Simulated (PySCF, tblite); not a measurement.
# C₄H₇ClO₂: tautomers, NMR shifts, electronic excitations, part 2 of 3

tblite 0.8.0 and PySCF 2.14.0. Atoms count from 0. The steps go on from the part before.

### 10 Optimising the geometry at PBE0-D3(BJ)/def2-SVP

This step treats C4H7ClO2, `OC(O)=CCCCl`.

What the job is given:

```
{"job": {"xc": "PBE0", "basis": "def2-SVP", "d3": "d3bj", "grid": 1, "kind": "geom"}, "charge": 0, "multiplicity": 1}
O      2.545666     0.716931    -0.698196
C      1.490376     0.054930    -0.137441
O      1.773737    -1.248765     0.070468
C      0.329309     0.616456     0.185494
C     -0.810519    -0.151501     0.781960
C     -1.921958    -0.404431    -0.230473
Cl    -2.657344     1.129551    -0.769434
H      2.320282     1.639411    -0.854497
H      2.685309    -1.397112    -0.212036
H      0.168453     1.661965    -0.021696
H     -0.445436    -1.120335     1.125849
H     -1.220090     0.395698     1.634117
H     -1.533360    -0.895030    -1.122432
H     -2.725782    -0.998712     0.203985
```

The log of the run:

```text
step   0  E = -766.41434590  max force = 0.019305
step   1  E = -766.41534994  max force = 0.005284
step   2  E = -766.41560772  max force = 0.004698
step   3  E = -766.41554602  max force = 0.004889
step   4  E = -766.41574712  max force = 0.000898
step   5  E = -766.41576003  max force = 0.002036
step   6  E = -766.41580033  max force = 0.000349
step   7  E = -766.41581476  max force = 0.000285
optimisation converged
```

Run time: 2.4 min. Hardware: 1 thread of AMD EPYC, shared host.

Relaxation path: (the energy doesn't fall at every step)

```tsv
step	energy from step 0 (eV)	largest force component (eV/Å)
0	0.0000	0.9927
1	-0.0273	0.2717
2	-0.0343	0.2416
3	-0.0327	0.2514
4	-0.0381	0.0462
5	-0.0385	0.1047
6	-0.0396	0.0179
7	-0.0400	0.0147
```

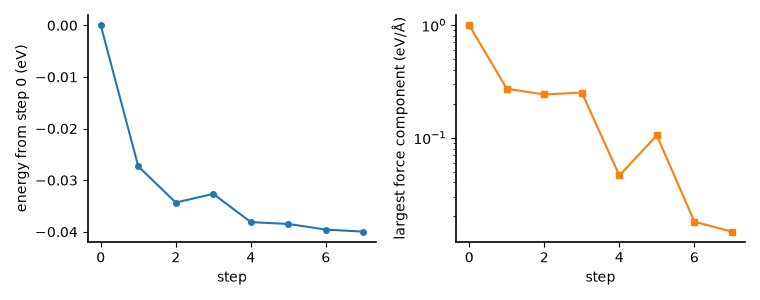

Energy and force, step by step.

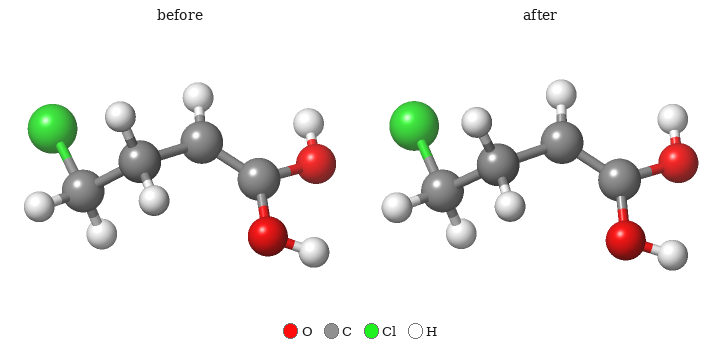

Before and after, at one scale.

Close pairs (by a distance rule), those that changed most:

```tsv
bond	before (Å)	after (Å)	change (Å)
O0–C1	1.366	1.349	-0.017
C3–H9	1.078	1.093	+0.015
C1–C3	1.330	1.342	+0.012
C4–H10	1.091	1.103	+0.012
C4–H11	1.092	1.103	+0.011
C5–Cl6	1.784	1.795	+0.010
C1–O2	1.350	1.340	-0.010
C5–H13	1.090	1.099	+0.009
```

The next job starts from the end point, and lists it.

```tsv
at the end point	value
point group (found at 0.08 Å tolerance)	C1
rotational constants (GHz, main isotopes)	4.850, 0.933, 0.838
dipole moment (D)	2.45
```

### 11 Single point (C₄H₇ClO₂, OC(O)=CCCCl): M06-2X/def2-TZVP

Geometry: PBE0-D3(BJ)/def2-SVP.

What the job is given:

```
{"job": {"kind": "sp", "xc": "M06-2X", "basis": "def2-TZVP", "grid": 3}, "charge": 0, "multiplicity": 1}
O      2.600162     0.692454    -0.551116
C      1.509897     0.040359    -0.096572
O      1.739274    -1.278054    -0.020479
C      0.342301     0.605338     0.246648
C     -0.838379    -0.176985     0.723270
C     -1.935205    -0.345868    -0.314820
Cl    -2.628734     1.231528    -0.816434
H      2.412762     1.636981    -0.585832
H      2.666399    -1.429600    -0.240447
H      0.234913     1.684929     0.117957
H     -0.515897    -1.187218     1.025428
H     -1.278589     0.296353     1.617522
H     -1.547212    -0.822055    -1.225730
H     -2.771753    -0.943738     0.073842
```

The log of the run:

```text
coarse grid: 54704 points
cycle   1  E = -767.1564680041  dE =  1.229e+00  |g| = 7.410e-01  |ddm| = 2.800e+00
cycle   2  E = -767.1623890167  dE = -5.921e-03  |g| = 7.775e-01  |ddm| = 1.267e+00
cycle   3  E = -767.2644248025  dE = -1.020e-01  |g| = 5.446e-02  |ddm| = 5.728e-01
cycle   4  E = -767.2649916227  dE = -5.668e-04  |g| = 2.290e-02  |ddm| = 6.900e-02
cycle   5  E = -767.2651013937  dE = -1.098e-04  |g| = 7.175e-03  |ddm| = 2.298e-02
cycle   6  E = -767.2651117514  dE = -1.036e-05  |g| = 2.572e-03  |ddm| = 8.213e-03
cycle   7  E = -767.2651132267  dE = -1.475e-06  |g| = 8.279e-04  |ddm| = 2.846e-03
final grid: 172176 points
cycle   8  E = -767.2670587711  dE = -1.130e-05  |g| = 2.812e-03  |ddm| = 2.274e-02
cycle   9  E = -767.2670589180  dE = -1.470e-07  |g| = 2.513e-03  |ddm| = 4.806e-03
cycle  10  E = -767.2670601700  dE = -1.252e-06  |g| = 5.097e-04  |ddm| = 2.510e-03
cycle  11  E = -767.2670602254  dE = -5.533e-08  |g| = 1.220e-04  |ddm| = 4.865e-04
cycle  12  E = -767.2670602286  dE = -3.197e-09  |g| = 4.664e-05  |ddm| = 1.587e-04
converged SCF energy = -767.2670602286
```

It took 86 s on 1 thread of AMD EPYC, shared host; peak memory 0.78 GiB.

### 12 Single point (C4H7ClO2, OC(O)=CCCCl): M06-2X/def2-TZVP in diethylether

Geometry: PBE0-D3(BJ)/def2-SVP.

Settings changed since step 11:

```diff
@@ -1,2 +1,2 @@
-{"job": {"kind": "sp", "xc": "M06-2X", "basis": "def2-TZVP", "grid": 3}, "charge": 0, "multiplicity": 1}
+{"job": {"kind": "sp", "xc": "M06-2X", "basis": "def2-TZVP", "grid": 3, "solvent": "diethylether"}, "charge": 0, "multiplicity": 1}
 O      2.600162     0.692454    -0.551116
```

The log of the run:

```text
final grid: 172176 points
cycle   1  E = -767.2767302120  dE = -5.702e-04  |g| = 1.442e-02  |ddm| = 1.853e-01
cycle   2  E = -767.2767612448  dE = -3.103e-05  |g| = 1.221e-02  |ddm| = 3.508e-02
cycle   3  E = -767.2767908475  dE = -2.960e-05  |g| = 2.227e-03  |ddm| = 1.025e-02
cycle   4  E = -767.2767919887  dE = -1.141e-06  |g| = 9.472e-04  |ddm| = 3.498e-03
cycle   5  E = -767.2767922075  dE = -2.188e-07  |g| = 3.174e-04  |ddm| = 1.820e-03
cycle   6  E = -767.2767922273  dE = -1.981e-08  |g| = 8.085e-05  |ddm| = 4.187e-04
cycle   7  E = -767.2767922288  dE = -1.505e-09  |g| = 2.324e-05  |ddm| = 1.015e-04
converged SCF energy = -767.2767922288
```

Run time: 83 s. Hardware: 1 thread of AMD EPYC, shared host; peak memory 0.86 GiB.

### 13 Single point (C4H7ClO2, OC(O)=CCCCl): M06-2X/def2-TZVP in water

Geometry: PBE0-D3(BJ)/def2-SVP.

Settings changed since step 12:

```diff
@@ -1,2 +1,2 @@
-{"job": {"kind": "sp", "xc": "M06-2X", "basis": "def2-TZVP", "grid": 3, "solvent": "diethylether"}, "charge": 0, "multiplicity": 1}
+{"job": {"kind": "sp", "xc": "M06-2X", "basis": "def2-TZVP", "grid": 3, "solvent": "water"}, "charge": 0, "multiplicity": 1}
 O      2.600162     0.692454    -0.551116
```

The log of the run:

```text
final grid: 172176 points
cycle   1  E = -767.2812381254  dE = -1.188e-03  |g| = 2.000e-02  |ddm| = 2.641e-01
cycle   2  E = -767.2813115176  dE = -7.339e-05  |g| = 1.634e-02  |ddm| = 5.281e-02
cycle   3  E = -767.2813644702  dE = -5.295e-05  |g| = 3.293e-03  |ddm| = 1.400e-02
cycle   4  E = -767.2813672276  dE = -2.757e-06  |g| = 1.473e-03  |ddm| = 6.144e-03
cycle   5  E = -767.2813677688  dE = -5.412e-07  |g| = 4.413e-04  |ddm| = 2.870e-03
cycle   6  E = -767.2813678078  dE = -3.899e-08  |g| = 1.117e-04  |ddm| = 5.797e-04
cycle   7  E = -767.2813678107  dE = -2.961e-09  |g| = 3.389e-05  |ddm| = 1.498e-04
converged SCF energy = -767.2813678107
```

Wall time 84 s (1 thread of AMD EPYC, shared host); peak memory 0.86 GiB.

### 14 Tautomers: M06-2X/def2-TZVP

This step combines the energies above: geometries from PBE0-D3(BJ)/def2-SVP, zero-point and thermal terms from GFN2-xTB.

What the job is given:

```
{"job": {"kind": "ta", "tautomers": ["OC(O)=CCCCl"], "geom": {"xc": "PBE0", "basis": "def2-SVP", "d3": "d3bj", "grid": 1}, "level": {"xc": "M06-2X", "basis": "def2-TZVP", "grid": 3, "solvents": ["diethylether", "water"]}}, "charge": 0, "multiplicity": 1}
O      1.509638     0.666395     1.092825
C      1.460375     0.377860    -0.075910
O      2.394496     0.764080    -0.951946
C      0.383378    -0.443697    -0.729962
C     -0.721435    -0.862802     0.223063
C     -1.576055     0.282718     0.726495
Cl    -2.419041     1.128474    -0.613800
H      3.044914     1.280144    -0.451004
H      0.871488    -1.319694    -1.187425
H     -0.025686     0.139787    -1.571214
H     -0.279849    -1.352376     1.106903
H     -1.366139    -1.604002    -0.274162
H     -2.356597    -0.077150     1.409547
H     -0.966242     1.031431     1.248103
```

Output (the driver's rows laid out field by field):

```text
tautomers, M06-2X/def2-TZVP // PBE0-D3(BJ)/def2-SVP

row 1
  formula                 C4H7ClO2
  charge                  0
  multiplicity            1
  smiles                  O=C(O)CCCCl
  kept                    yes
  pieces                  1
  point_group             C1
  electronic              0.0
  enthalpy                0.0
  free_energy             0.0
  solution                diethylether 0.0, water 0.0
  share_gas               1.0
  share_solution          diethylether 1.0, water 1.0

row 2
  formula                 C4H7ClO2
  charge                  0
  multiplicity            1
  smiles                  OC(O)=CCCCl
  kept                    yes
  pieces                  1
  point_group             C1
  electronic              107.77
  enthalpy                105.49
  free_energy             103.58
  solution                diethylether 100.25, water 98.25
  share_gas               7.138e-19
  share_solution          diethylether 2.735e-18, water 6.128e-18
```

Run time: 12 min. Hardware: 1 thread of AMD EPYC, shared host; peak memory 0.86 GiB.

Energies above the first form (kJ/mol, gas phase, 298 K for the thermal columns):

```tsv
no.	tautomer	electronic	enthalpy	free energy
form 0	O=C(O)CCCCl	0.0	0.0	0.0
form 1	OC(O)=CCCCl	107.8	105.5	103.6
```

Free energies in a continuum (kJ/mol, same sign): diethylether: form 0 0.0, form 1 100.2; water: form 0 0.0, form 1 98.2.

Shares at 298 K in the gas phase: 0: 100 %, 1: 0 %.

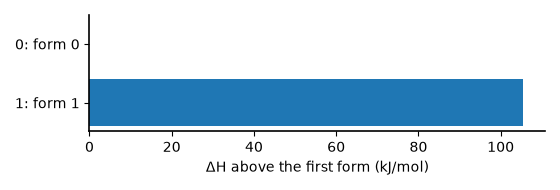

Energies above the first form, as enthalpies.

### 15 NMR shifts: GIAO PBE0/pcSseg-1

Settings changed since step 14:

```diff
@@ -1,2 +1,2 @@
-{"job": {"kind": "ta", "tautomers": ["OC(O)=CCCCl"], "geom": {"xc": "PBE0", "basis": "def2-SVP", "d3": "d3bj", "grid": 1}, "level": {"xc": "M06-2X", "basis": "def2-TZVP", "grid": 3, "solvents": ["diethylether", "water"]}}, "charge": 0, "multiplicity": 1}
+{"job": {"kind": "nmr", "xc": "PBE0", "basis": "pcSseg-1", "pop": false}, "charge": 0, "multiplicity": 1}
 O      1.509638     0.666395     1.092825
```

With the program's defaults for keys left out, this is: GIAO PBE0/pcSseg-1 NMR shielding, non-relativistic, gas phase.

The log of the run:

```text
coarse grid: 12480 points
cycle   1  E = -766.5533069220  dE =  9.705e-01  |g| = 9.087e-01  |ddm| = 3.254e+00
cycle   2  E = -766.2627243819  dE =  2.906e-01  |g| = 1.561e+00  |ddm| = 1.700e+00
cycle   3  E = -766.6944274154  dE = -4.317e-01  |g| = 2.736e-01  |ddm| = 1.222e+00
cycle   4  E = -766.7077865251  dE = -1.336e-02  |g| = 7.371e-02  |ddm| = 2.176e-01
cycle   5  E = -766.7086180541  dE = -8.315e-04  |g| = 2.095e-02  |ddm| = 4.948e-02
cycle   6  E = -766.7087118564  dE = -9.380e-05  |g| = 4.577e-03  |ddm| = 1.841e-02
cycle   7  E = -766.7087161741  dE = -4.318e-06  |g| = 1.209e-03  |ddm| = 4.197e-03
final grid: 116600 points
cycle   8  E = -766.7695996683  dE = -2.434e-05  |g| = 1.215e-02  |ddm| = 2.404e-02
cycle   9  E = -766.7695552992  dE =  4.437e-05  |g| = 1.955e-02  |ddm| = 2.121e-02
cycle  10  E = -766.7696268430  dE = -7.154e-05  |g| = 2.513e-03  |ddm| = 1.362e-02
cycle  11  E = -766.7696279541  dE = -1.111e-06  |g| = 5.738e-04  |ddm| = 1.848e-03
cycle  12  E = -766.7696280100  dE = -5.593e-08  |g| = 1.091e-04  |ddm| = 4.457e-04
cycle  13  E = -766.7696280123  dE = -2.327e-09  |g| = 3.459e-05  |ddm| = 1.066e-04
cycle  14  E = -766.7696280126  dE = -2.442e-10  |g| = 6.697e-06  |ddm| = 2.985e-05
converged SCF energy = -766.7696280126

GIAO shielding tensors (ppm)
atom      isotropic    diamagn.    paramagn.     s11        s22        s33       span
  0 O      -97.612     403.807    -501.419   -360.891   -209.661    277.717    638.608
  1 C        7.063     250.723    -243.660    -94.663     39.434     76.417    171.080
  2 O      121.040     390.018    -268.978    -37.663    142.665    258.118    295.781
  3 C      157.381     250.562     -93.180    141.080    149.245    181.819     40.740
  4 C      156.132     246.833     -90.701    148.126    152.605    167.666     19.541
  5 C      135.446     246.538    -111.092    102.730    134.232    169.375     66.645
  6 Cl     888.423    1146.429    -258.006    718.637    859.401   1087.231    368.594
  7 H       25.498      29.420      -3.923     19.993     22.549     33.951     13.957
  8 H       29.086      29.328      -0.242     23.933     28.386     34.940     11.006
  9 H       28.342      29.657      -1.315     23.384     30.414     31.230      7.846
 10 H       29.281      30.301      -1.021     25.041     27.276     35.526     10.485
 11 H       29.813      29.582       0.231     24.887     28.404     36.149     11.262
 12 H       27.792      28.222      -0.430     21.317     27.479     34.581     13.263
 13 H       27.315      29.494      -2.179     21.793     26.966     33.185     11.393
```

Run time: 56 s. Hardware: 1 thread of AMD EPYC, shared host; peak memory 0.73 GiB.

Shifts follow as δ = σ(reference) − σ, with reference shieldings (ppm) from runs at the same level and on the same kind of geometry: 1H TMS 31.27, 13C TMS 184.4, 17O H2O 334.6, 35Cl HCl 943. The references are single molecules in the gas phase, so shifts against H2O, NH3, PH3, H3PO4 or CFCl3 are not on the usual liquid scales and can be off by tens of ppm. Atoms listed in one row are averaged.

```tsv
atoms	environment	σ (ppm)	δ (ppm)	δ scaled to CDCl3
C1	carboxylic acid carbon	7.1	177.3	171.7
C5	sp3 CH2 bonded to Cl	135.4	49.0	47.0
C4	sp3 CH2	156.1	28.3	27.0
C3	sp3 CH2 α to a carbonyl	157.4	27.0	25.7
H7	hydrogen on an acid hydroxyl oxygen	25.50	5.77	–
H12, H13	hydrogen on an sp3 CH2 bonded to Cl	27.55	3.71	3.74
H8, H9	hydrogen on an sp3 CH2 α to a carbonyl	28.71	2.55	2.64
H10, H11	hydrogen on an sp3 CH2	29.55	1.72	1.85
O0	carbonyl oxygen	-97.6	432.2	–
O2	acid hydroxyl oxygen	121.0	213.5	–
Cl6	chlorine bonded to C	888	55	–
```

The scaled column applies a straight-line fit of computed shieldings to shifts measured in CDCl3, with any fitted terms for Cl, Br or S neighbours (root-mean-square error 0.21 ppm for H, 2.0 ppm for C).

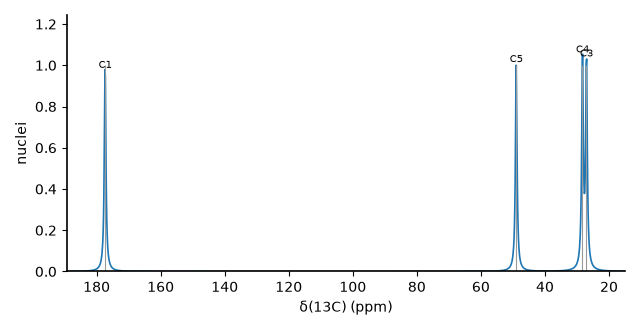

13C lines at the computed shifts, without couplings. Lines are broadened to a width of 0.60 ppm (Lorentzian).

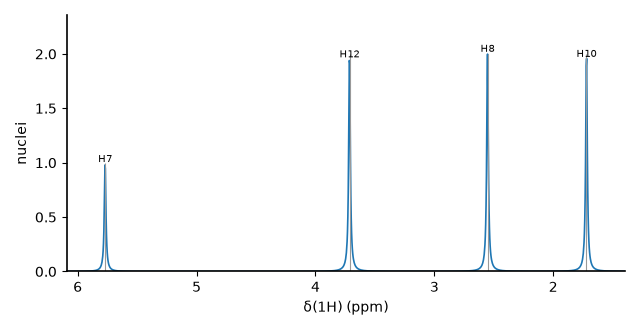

1H lines at the computed shifts, without couplings. Lines are broadened to a width of 0.02 ppm (Lorentzian).

### 16 NMR shifts (C₄H₇ClO₂, OC(O)=CCCCl): GIAO PBE0/pcSseg-1

What the job is given:

```
{"job": {"kind": "nmr", "xc": "PBE0", "basis": "pcSseg-1", "pop": false}, "charge": 0, "multiplicity": 1}
O      2.600162     0.692454    -0.551116
C      1.509897     0.040359    -0.096572
O      1.739274    -1.278054    -0.020479
C      0.342301     0.605338     0.246648
C     -0.838379    -0.176985     0.723270
C     -1.935205    -0.345868    -0.314820
Cl    -2.628734     1.231528    -0.816434
H      2.412762     1.636981    -0.585832
H      2.666399    -1.429600    -0.240447
H      0.234913     1.684929     0.117957
H     -0.515897    -1.187218     1.025428
H     -1.278589     0.296353     1.617522
H     -1.547212    -0.822055    -1.225730
H     -2.771753    -0.943738     0.073842
```

Level: GIAO PBE0/pcSseg-1 NMR shielding, non-relativistic, gas phase.

The log of the run:

```text
coarse grid: 12480 points
cycle   1  E = -766.5498508337  dE =  1.007e+00  |g| = 7.762e-01  |ddm| = 3.321e+00
cycle   2  E = -766.4934385270  dE =  5.641e-02  |g| = 9.804e-01  |ddm| = 1.109e+00
cycle   3  E = -766.6619833382  dE = -1.685e-01  |g| = 7.374e-02  |ddm| = 6.040e-01
cycle   4  E = -766.6630012391  dE = -1.018e-03  |g| = 2.817e-02  |ddm| = 7.874e-02
cycle   5  E = -766.6631653064  dE = -1.641e-04  |g| = 6.289e-03  |ddm| = 2.677e-02
cycle   6  E = -766.6631717411  dE = -6.435e-06  |g| = 2.879e-03  |ddm| = 6.536e-03
final grid: 116600 points
cycle   7  E = -766.7233142261  dE = -2.936e-05  |g| = 1.051e-02  |ddm| = 2.286e-02
cycle   8  E = -766.7232866476  dE =  2.758e-05  |g| = 1.572e-02  |ddm| = 1.703e-02
cycle   9  E = -766.7233339010  dE = -4.725e-05  |g| = 1.505e-03  |ddm| = 1.144e-02
cycle  10  E = -766.7233343771  dE = -4.761e-07  |g| = 4.260e-04  |ddm| = 1.499e-03
cycle  11  E = -766.7233344141  dE = -3.701e-08  |g| = 8.936e-05  |ddm| = 3.340e-04
cycle  12  E = -766.7233344158  dE = -1.658e-09  |g| = 3.092e-05  |ddm| = 9.392e-05
cycle  13  E = -766.7233344160  dE = -1.826e-10  |g| = 8.037e-06  |ddm| = 2.692e-05
converged SCF energy = -766.7233344160

GIAO shielding tensors (ppm)
atom      isotropic    diamagn.    paramagn.     s11        s22        s33       span
  0 O      209.578     391.003    -181.425    161.129    181.211    286.393    125.264
  1 C       24.240     249.452    -225.212    -75.692     63.849     84.565    160.256
  2 O      213.779     390.278    -176.499    171.683    217.403    252.250     80.567
  3 C      115.836     256.102    -140.265     52.067    141.611    153.830    101.764
  4 C      154.577     244.293     -89.716    145.453    149.096    169.184     23.731
  5 C      129.631     245.561    -115.930    102.392    133.447    153.054     50.663
  6 Cl     874.998    1146.007    -271.010    706.263    831.886   1086.844    380.581
  7 H       27.410      32.216      -4.806     20.159     25.884     36.187     16.028
  8 H       27.883      29.876      -1.992     20.857     25.439     37.354     16.497
  9 H       27.603      32.340      -4.738     23.284     28.158     31.367      8.083
 10 H       28.831      29.870      -1.038     23.593     28.681     34.220     10.627
 11 H       29.224      28.863       0.361     24.473     28.163     35.035     10.561
 12 H       28.005      28.771      -0.765     22.492     27.942     33.581     11.088
 13 H       27.736      27.858      -0.122     21.327     27.751     34.130     12.803
```

Wall time 43 s (1 thread of AMD EPYC, shared host); peak memory 0.77 GiB.

Shifts follow as δ = σ(reference) − σ, with reference shieldings (ppm) from runs at the same level and on the same kind of geometry: 1H TMS 31.27, 13C TMS 184.4, 17O H2O 334.6, 35Cl HCl 943. The references are single molecules in the gas phase, so shifts against H2O, NH3, PH3, H3PO4 or CFCl3 are not on the usual liquid scales and can be off by tens of ppm. Atoms listed in one row are averaged.

```tsv
atoms	environment	σ (ppm)	δ (ppm)	δ scaled to CDCl3
C1	alkene carbon bearing oxygen	24.2	160.2	155.0
C3	β carbon of an enol-ether or enamine type C=C	115.8	68.6	66.1
C5	sp3 CH2 bonded to Cl	129.6	54.8	52.7
C4	allylic sp3 CH2	154.6	29.8	28.5
H7	hydrogen on an enol oxygen	27.41	3.86	–
H9	hydrogen on a β carbon of an enol-ether or enamine type C=C	27.60	3.66	3.69
H12, H13	hydrogen on an sp3 CH2 bonded to Cl	27.87	3.40	3.44
H8	hydrogen on an enol oxygen	27.88	3.38	–
H10, H11	hydrogen on an allylic sp3 CH2	29.03	2.24	2.34
O0	enol oxygen	209.6	125.0	–
O2	enol oxygen	213.8	120.8	–
Cl6	chlorine bonded to C	875	68	–
```

The scaled column applies a straight-line fit of computed shieldings to shifts measured in CDCl3, with any fitted terms for Cl, Br or S neighbours (root-mean-square error 0.21 ppm for H, 2.0 ppm for C).

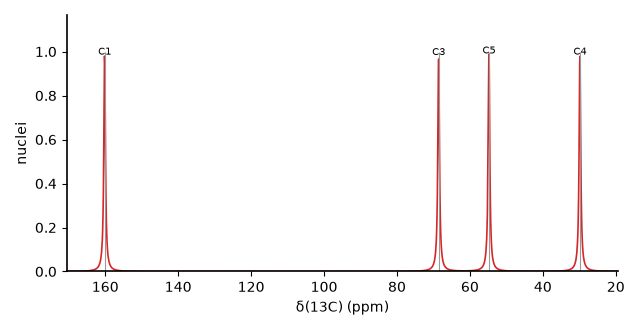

13C lines at the computed shifts, without couplings. Lines are broadened to a width of 0.52 ppm (Lorentzian).

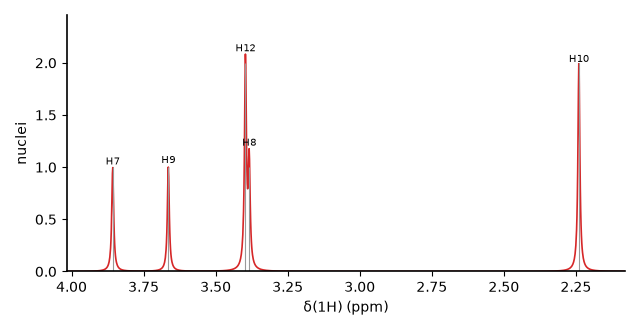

1H lines at the computed shifts, without couplings. Lines are broadened to a width of 0.01 ppm (Lorentzian).

(Part 2 of 3 ends here.)
